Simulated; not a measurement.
# Layer-resolved density of states of Rb/Ru(0001)

The density of states of Rb/Ru(0001), projected onto the atoms of each layer (PBE, 7 × 7 k-points in the plane). Symbols along the top name the layers, the dashed line is the Fermi level. The brightest or darkest 1 % of values share one colour.

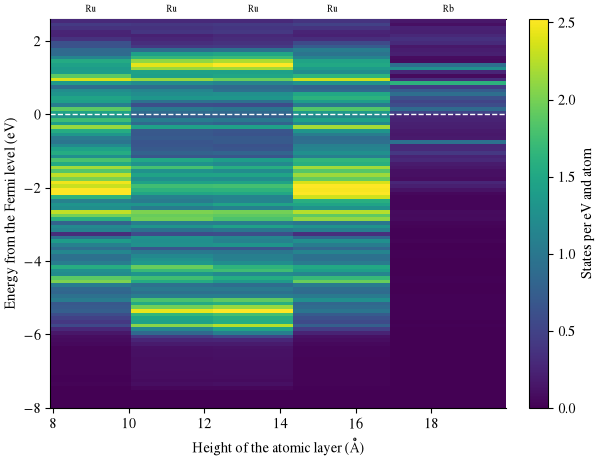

Within 1 eV of the Fermi level the Ru layer at 9.0 Å has the most states, 1.42 per eV and atom, and the Rb layer at 18.4 Å (one atom a cell, where full layers have four) the fewest, 0.50. There is one Rb atom to 25.3 Å² of surface. Rb sits on the upper face alone, in fcc hollows; whether it would rather sit elsewhere isn't told here. The lower face is bare. Only some of the empty bands were computed, so the map stops below the last of them and may lack states near its top.

Run time: 3.3 min on 4 threads of Arm Neoverse V1, shared host (relaxation of atoms and DOS, PBE, RbRu16, 17 atoms, k-mesh 7×7×1, cutoff 420 eV).
